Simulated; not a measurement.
# Run report: Si, band-structure calculation

System: Si (Fd-3m, 2 atoms in the cell).
Method: DFT, LDA, PAW with the program's default frozen-core files, scalar-relativistic, no spin polarisation.

It belongs to a series of runs on one base structure; here: volume scaled by 1, PAW files. Figures and captions count atoms from 1; the log counts them from 0 in places.

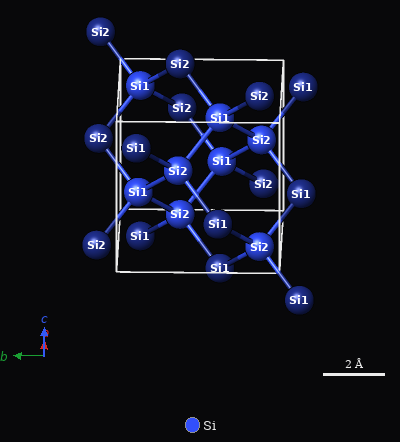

**Figure 1.** The input geometry (ball-and-stick view of the cell 4 times as large as that of the calculation, set on its symmetry axes, seen at an oblique angle; neighbours outside the cell are drawn fainter; atoms are numbered from 1 in the order of the input). An atom can appear more than once, as a periodic image.

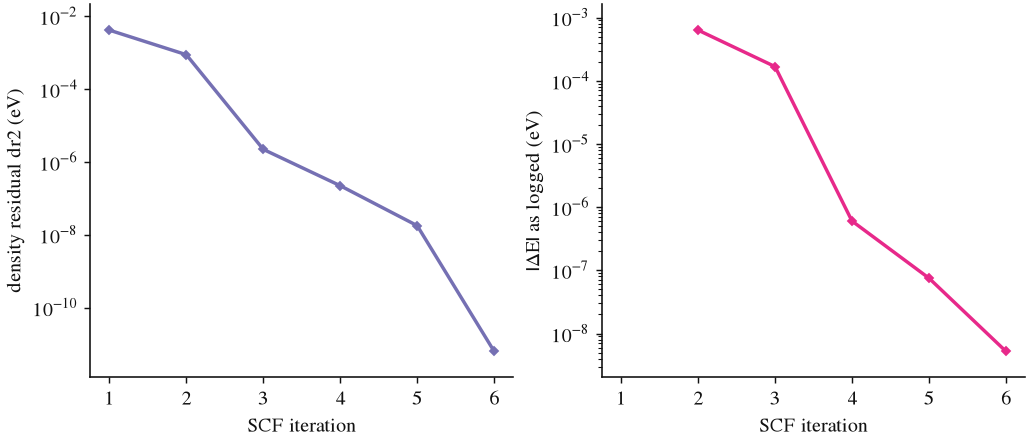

**Figure 2.** Convergence of the self-consistent field: density residual dr2 and size of the energy change against the SCF iteration. The residual falls at every step.

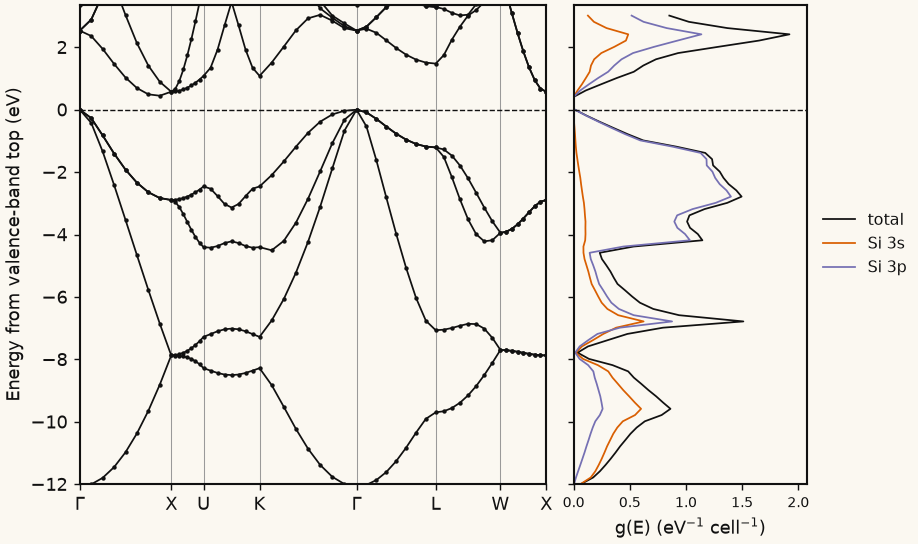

**Figure 3.** Band structure along Γ–X–U–K–Γ–L–W–X and density of states (projected on Löwdin-orthogonalised atomic shells), with energies from the valence-band top. There is a gap of 0.45 eV on this path, indirect, from Γ to between Γ and X.

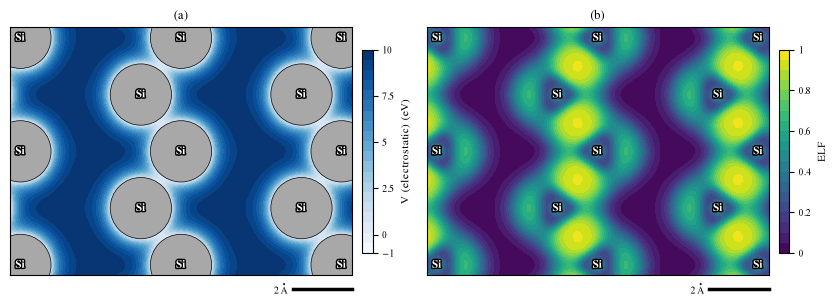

**Figure 4.** (a) electrostatic potential (local pseudopotential plus Hartree) felt by an electron; (b) electron localisation function on the (110) plane of the conventional cell. Grey discs, where drawn, cover atomic cores. Atoms in the plane: Si. Si–Si (2.34 Å): the ELF peaks at about 0.95 between the atoms, as expected for localised, shared-pair bonding. Outside the cores the potential energy rises away from the atoms and is highest about 2.3 Å from the nearest atoms; outside the discs it spans about 10 eV, and its zero is arbitrary. The fields are those of the smooth PAW valence density.

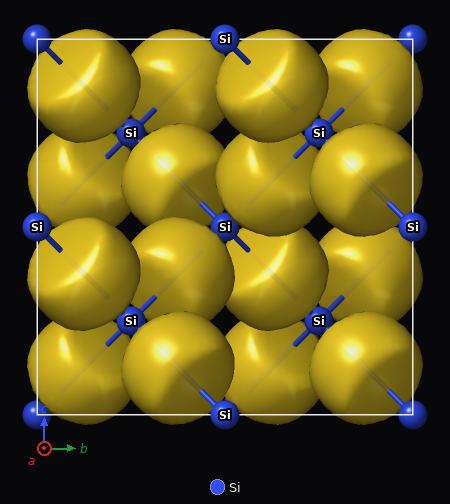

**Figure 5.** Isosurface of the ELF at 0.7 (yellow), seen along the a axis. Core shells and regions of very low density are left out. Sticks mark near contacts. The outline is the cell set on symmetry axes. Along the contacts the grid gives the following. Si–Si (2.34 Å): the ELF peaks at about 0.95 between the atoms, which marks a shared electron pair.

The input that produced these results follows, with the program's output.

**The input**
```yaml
crystal:
  lattice:
    - [0.0, 2.7009353304, 2.7009353304]
    - [2.7009353304, 0.0, 2.7009353304]
    - [2.7009353304, 2.7009353304, 0.0]
  atoms:
    - { symbol: Si, position: [-0.125, -0.125, -0.125] }
    - { symbol: Si, position: [0.125, 0.125, 0.125] }
kpoints:
  mp_grid: { grid: [12, 12, 12] }
  band_path:
    path:
      - [0.0, 0.0, 0.0]
      - [0.5, 0.0, 0.5]
      - [0.625, 0.25, 0.625]
      - [0.375, 0.375, 0.75]
      - [0.0, 0.0, 0.0]
      - [0.5, 0.5, 0.5]
      - [0.5, 0.25, 0.75]
      - [0.5, 0.0, 0.5]
    npoints: 8
scf:
  occupations: { method: fermi_dirac, width: 0.08 }
hamiltonian:
  xc: lda
  pseudopotentials: { kind: paw }
output:
  forces: true
  stress: true
  eigenvalues: true
  populations: true
  dos: { projected: true, de: 0.2, e_range: [-14, 8] }
  write_density: true
  write_potential: true
  elf: true
  volumetric_format: npy
```

Command:
```bash
dft run input.yaml --threads 1 --pin off --max-ram 2048MiB --backend cpu --events-out ev --progress --plain --runs-dir out
```

**Log**
```
Engine: dft, aarch64-unknown-linux-gnu
Pseudopotentials: kind: paw
Pseudopotential: Si, paw, valence charge 4, recommended cutoff 420 eV (normal), Si.paw
Functional definition: SPW92
  exchange = slater_x
  correlation = pw_c
Crystal: 2 atoms, lattice volume = 39.407 Å³
Basis set: ecut = 420 eV, 749 PW (Γ)
Bands: 8, of which v1, the nominal top of the filled ones, is band 4 counted from 1 (3 counted from 0)
Symmetry: 48 space group operations
Space group: Fd-3m (ITA 227), of the structure as read, at distance tolerance 3.4e-5 Å
k-points: 72 of 1728
Non-local potential: Si, projectors of the file, l = 0: 2, l = 1: 2, l = 2: 2
PAW form: soft (Blöchl's): semilocal exchange-correlation on the pseudo side does not see the compensation charge
PAW frozen core: Si, regenerated for the run's functional, and the local potential with it (the file was generated under x = pbe(κ = 0.804, μ = 0.2195149727645171), c = pbe(β = 0.06672455060314922))
PAW one-centre angular grid: Si, 110 points (default); XC on 64 Gauss nodes
Initial density: superposition of atomic densities (neutral atoms: chi_scale 0, normalization atom), corrected by the library's trained network
Initial wavefunctions: pseudopotential atomic-orbital guess
Functional: x = slater, c = lda
SCF iter   1: F=—  HF=-1217.297470 eV  |F-HF|=—  |Δ(HF+E_count)|=         —  Δρ=4.22e-3  dr2=4.13e-3  ethr=1.77e-3  ⟨swp⟩=5.8  Hψ=5017  notcnv=0
preconditioner: auto → none  [insulator: Δε(μ)=0.453 eV  Ē_g=9.483 eV  σ=0.080 eV  W_gap=0.89  n_scr=8 (ndim 8)  ℏωp=16.7 eV  f_vac=0.000  D(μ)=0.02/eV (n_scr^D=0)  ε∞_Penn≈4.1]
SCF iter   2: F=—  HF=-1217.296839 eV  |F-HF|=—  |Δ(HF+E_count)|=   6.31e-4  Δρ=1.96e-3  dr2=8.74e-4  ethr=5.17e-5  ⟨swp⟩=1.3  Hψ=1201  notcnv=0
SCF iter   3: F=—  HF=-1217.296672 eV  |F-HF|=—  |Δ(HF+E_count)|=   1.67e-4  Δρ=8.03e-5  dr2=2.20e-6  ethr=1.09e-5  ⟨swp⟩=1.2  Hψ=636  notcnv=0
SCF iter   4: F=—  HF=-1217.296672 eV  |F-HF|=—  |Δ(HF+E_count)|=   6.02e-7  Δρ=2.33e-5  dr2=2.21e-7  ethr=2.75e-8  ⟨swp⟩=2.1  Hψ=867  notcnv=0
iter 5 did not close the SCF: its close was put off for the readings that it lacked (scf_convergence_deferred on its scf_iter line)
SCF iter   5: F=-1217.296672 eV  HF=-1217.296672 eV  |F-HF|=7.70e-9  |Δ(HF+E_count)|=   7.52e-8  Δρ=7.77e-6  dr2=1.77e-8  ethr=2.77e-9  ⟨swp⟩=2.0  Hψ=870  notcnv=0
SCF iter   6: F=-1217.296672 eV  HF=-1217.296672 eV  |F-HF|=1.36e-12  |Δ(HF+E_count)|=   5.23e-9  Δρ=1.69e-7  dr2=6.27e-12  ethr=2.22e-10  ⟨swp⟩=5.0  Hψ=2849  notcnv=0
SCF 1 converged in 6 iterations: F = -1217.296672 eV  dr2 = 6.27e-12
  greatest PAW one-centre occupation: 0.641 electrons in one spin orbital (limit 2), on the Si atom at site 1 (counted from 0), in its partial waves of l = 0
NSCF: frozen V_eff on 57 k-points
SCF converged after 6 iterations
Free energy (F): -1217.296672 eV
Harris-Foulkes:  -1217.296672 eV  (|F-HF|=1.36e-12)
Internal energy: -1217.296140 eV  (E = F + TS)
E sigma→0 (E₀):  -1217.296406 eV
Entropy (-TS):   -0.000532 eV (-0.266 meV/atom)
Fermi energy:    6.433685 eV
--- Per-component energies (eV) ---
  E_band       = 8.794339
  E_kinetic    = 81.466114
  E_local      = -55.907087  (includes V_loc(G=0)·N_el)
  E_nonlocal   = 54.269013
  E_hartree    = 14.683011
  E_xc         = -109.860529
  E_vxc        = -94.574818  (∫ρ·V_xc dr)
  E_paw        = -972.363866  (= ΣΔE_a)
  E_vpaw       = -5.824930  (= ΣTr[D̂ρ^β])
  E_aug_tail   = 0.000011  (compensation charges beyond the density's cutoff)
  E_ewald      = -229.751468
  E_core_change = 0.168661  (= ΣΔE_core)
  E_smearing   = -0.000532  (= −TS)
  E_closure    = 0.000000  (closes the sum)
  Σ components = -1217.296672   (vs F -1217.296672, Δ=0.00e0)
--- Forces (eV/Å), atoms counted from 1 ---
  atom   1  Si     0.00000000    -0.00000000     0.00000000
  atom   2  Si    -0.00000000    -0.00000000     0.00000000
  max |Σ_I F_I| component: 9.60e-17 eV/Å
--- Stress (GPa, compression-positive) ---
        0.002821       0.000000       0.000000
        0.000000       0.002821      -0.000000
       -0.000000       0.000000       0.002821
  P = ⅓ Tr σ = 0.0028 GPa (0.028 kbar)
--- Band table (eV; the first three rows and the last of 72) ---
  k-point 0: bands = ["-5.8557", "6.2187", "6.2187", "6.2187", "8.7519", "8.7519", "8.7519", "9.5822"]
  k-point 1: bands = ["-5.7634", "5.3476", "6.0722", "6.0722", "8.7930", "8.9667", "8.9667", "10.2443"]
  k-point 2: bands = ["-5.4894", "3.8073", "5.7613", "5.7613", "8.5251", "9.4065", "9.4065", "11.6590"]
  k-point 71: bands = ["-1.4810", "-1.4810", "2.2747", "2.2747", "10.4023", "10.4023", "11.1969", "11.1969"]
--- Löwdin populations: 2 sites ---
  site symbol       q [e]
     0     Si      3.9635
     1     Si      3.9635
  spilling = 0.009136 (of n_electrons = 8.000000)
```

**File dos.tsv**
```
# E-E_F[eV]	g_bin_mean(E)[states/eV]	N(E)
# format = dft-dos/2
# fermi_ev = 6.433685
# fermi_mp_grid = 12 12 12
# fermi_mp_shift = 0 0 0
# g_bin_mean(E): the states in a bin one row spacing wide, centred on E, divided by that spacing. States that the method places at a single energy (under output.dos.method: tetrahedron, those of a tetrahedron whose four corners have one energy) are counted whole in the row whose bin holds that energy (on the edge of two bins, in the lower row). The sum of g_bin_mean over a run of rows, times the row spacing, is the number of states from half a spacing under the first of them to half a spacing over the last (a plain sum, not the trapezoid rule).
-14.000000	0.000000e0	0.000000e0
-13.800000	0.000000e0	0.000000e0
-13.600000	0.000000e0	0.000000e0
-13.400000	0.000000e0	0.000000e0
-13.200000	0.000000e0	0.000000e0
-13.000000	0.000000e0	0.000000e0
-12.800000	0.000000e0	0.000000e0
-12.600000	0.000000e0	0.000000e0
-12.400000	0.000000e0	0.000000e0
-12.200000	7.058353e-2	3.152114e-3
-12.000000	1.735616e-1	2.985466e-2
-11.800000	2.336520e-1	7.055038e-2
-11.600000	2.833628e-1	1.228671e-1
-11.400000	3.295100e-1	1.838929e-1
-11.200000	3.729564e-1	2.545046e-1
-11.000000	4.137835e-1	3.330020e-1
-10.800000	4.601242e-1	4.203510e-1
-10.600000	5.054953e-1	5.168273e-1
-10.400000	5.608500e-1	6.231641e-1
-10.200000	6.331860e-1	7.419749e-1
-10.000000	7.828751e-1	8.784560e-1
-9.800000	8.617632e-1	1.051594e0
-9.600000	7.962755e-1	1.215779e0
-9.400000	7.342334e-1	1.371760e0
-9.200000	6.653403e-1	1.510125e0
-9.000000	6.017570e-1	1.637867e0
-8.800000	5.354483e-1	1.750866e0
-8.600000	4.851000e-1	1.851921e0
-8.400000	3.459139e-1	1.940976e0
-8.200000	1.358437e-1	1.986942e0
-8.000000	3.483769e-2	1.999937e0
-7.800000	1.275532e-1	2.012185e0
-7.600000	3.028690e-1	2.054195e0
-7.400000	4.784329e-1	2.133471e0
-7.200000	7.955161e-1	2.246805e0
-7.000000	1.510785e0	2.512407e0
-6.800000	9.381026e-1	2.748272e0
-6.600000	7.086493e-1	2.908871e0
-6.400000	5.897176e-1	3.036562e0
-6.200000	5.199985e-1	3.147250e0
-6.000000	4.564458e-1	3.244870e0
-5.800000	3.904256e-1	3.329008e0
-5.600000	3.571840e-1	3.403432e0
-5.400000	3.272237e-1	3.471961e0
-5.200000	2.903925e-1	3.533875e0
-5.000000	2.513639e-1	3.587848e0
-4.800000	2.320064e-1	3.635743e0
-4.600000	5.334611e-1	3.691181e0
-4.400000	1.145806e0	3.870896e0
-4.200000	1.105247e0	4.109387e0
-4.000000	1.035647e0	4.322265e0
-3.800000	1.009439e0	4.523609e0
-3.600000	1.030498e0	4.725961e0
-3.400000	1.165003e0	4.945444e0
-3.200000	1.367473e0	5.197613e0
-3.000000	1.495034e0	5.490303e0
-2.800000	1.447838e0	5.781472e0
-2.600000	1.379790e0	6.065650e0
-2.400000	1.333601e0	6.334937e0
-2.200000	1.300370e0	6.600296e0
-2.000000	1.241174e0	6.852983e0
-1.800000	1.232001e0	7.100723e0
-1.600000	1.171287e0	7.341438e0
-1.400000	9.146473e-1	7.560187e0
-1.200000	6.196303e-1	7.707008e0
-1.000000	4.810374e-1	7.815345e0
-0.800000	3.538180e-1	7.898980e0
-0.600000	2.296445e-1	7.957388e0
-0.400000	1.113938e-1	7.991645e0
-0.200000	3.039663e-3	8.000000e0
0.000000	0.000000e0	8.000000e0
0.200000	2.829512e-3	8.000000e0
0.400000	1.073469e-1	8.007646e0
0.600000	2.445704e-1	8.042999e0
0.800000	3.836066e-1	8.105690e0
1.000000	5.350624e-1	8.197521e0
1.200000	6.197228e-1	8.315045e0
1.400000	7.325110e-1	8.447911e0
1.600000	9.301815e-1	8.612456e0
1.800000	1.287421e0	8.825931e0
2.000000	1.650619e0	9.127205e0
2.200000	1.921165e0	9.493500e0
2.400000	1.368059e0	9.834796e0
2.600000	1.025883e0	1.006315e1
2.800000	8.515317e-1	1.024865e1
3.000000	1.402312e0	1.045207e1
3.200000	2.022689e0	1.080159e1
3.400000	1.973694e0	1.121694e1
3.600000	1.671287e0	1.159281e1
3.800000	1.262749e0	1.187797e1
4.000000	1.235237e0	1.212351e1
4.200000	1.022542e0	1.234691e1
4.400000	1.328079e0	1.259279e1
4.600000	1.054797e0	1.281849e1
4.800000	1.243795e0	1.304584e1
5.000000	1.210221e0	1.329562e1
5.200000	1.164153e0	1.353729e1
5.400000	1.160496e0	1.376483e1
5.600000	1.107895e0	1.399437e1
5.800000	8.756963e-1	1.419825e1
6.000000	8.541990e-1	1.436257e1
6.200000	1.043411e0	1.454908e1
6.400000	1.060589e0	1.476583e1
6.600000	1.059662e0	1.497927e1
6.800000	9.065027e-1	1.517817e1
7.000000	7.168167e-1	1.533910e1
7.200000	6.170446e-1	1.547101e1
7.400000	5.636036e-1	1.558802e1
7.600000	5.080088e-1	1.569620e1
7.800000	2.754071e-1	1.577669e1
8.000000	2.062105e-1	1.582180e1
```

**File populations.tsv**
```
# site	symbol	l	j	q
# orbitals = lowdin
# n_electrons = 8.000000
# spilling = 0.009136
0	Si	0_3S	-	1.182514
0	Si	1_3P	-	2.780940
1	Si	0_3S	-	1.182514
1	Si	1_3P	-	2.780940
```

**File v_z.tsv**
```
# z_ang	v_es[eV]	v_tot[eV]
# format = dft-planar-average/11
# xc	lda
# density_cutoff_ev	1680
# datasets	Si=:simpson_from_first_knot:soft:shift=-1875348
# lattice	0.000000000	2.700935330	2.700935330
# lattice	2.700935330	0.000000000	2.700935330
# lattice	2.700935330	2.700935330	0.000000000
# sites	2
# site	14	-0.675233833	-0.675233833	-0.675233833
# site	14	0.675233833	0.675233833	0.675233833
0.000000	-5.652964e0	-1.732707e1
0.141470	-5.425620e0	-1.704987e1
0.282941	-4.793788e0	-1.627427e1
0.424411	-3.901405e0	-1.514965e1
0.565881	-2.892086e0	-1.381428e1
0.707352	-1.731099e0	-1.223228e1
0.848822	-3.034213e-1	-1.030858e1
0.990292	1.362620e0	-8.117022e0
1.131763	3.154553e0	-5.834032e0
1.273233	4.894185e0	-3.687365e0
1.414703	6.347705e0	-1.917559e0
1.556174	7.346024e0	-6.789982e-1
1.697644	7.945560e0	8.772241e-2
1.839115	8.244077e0	4.725880e-1
1.980585	8.244077e0	4.725880e-1
2.122055	7.945560e0	8.772241e-2
2.263526	7.346024e0	-6.789982e-1
2.404996	6.347705e0	-1.917559e0
2.546466	4.894185e0	-3.687365e0
2.687937	3.154553e0	-5.834032e0
2.829407	1.362620e0	-8.117022e0
2.970877	-3.034213e-1	-1.030858e1
3.112348	-1.731099e0	-1.223228e1
3.253818	-2.892086e0	-1.381428e1
3.395288	-3.901405e0	-1.514965e1
3.536759	-4.793788e0	-1.627427e1
3.678229	-5.425620e0	-1.704987e1
```

**Summary**

- outcome: converged
- space group (tolerance 0.01 Å): Fd-3m (227)
- electrons treated: 8
- free energy: −1217.2967 eV
- Fermi energy: 6.434 eV
- pressure: 0.00 GPa
- electronic character: gap of 0.45 eV
- largest force (length of the vector): under 0.001 eV/Å
- hardware: 1 thread of Arm Neoverse V1, 112 GiB of memory available, shared host
- wall time: 2.3 s
- peak memory: 0.28 GiB
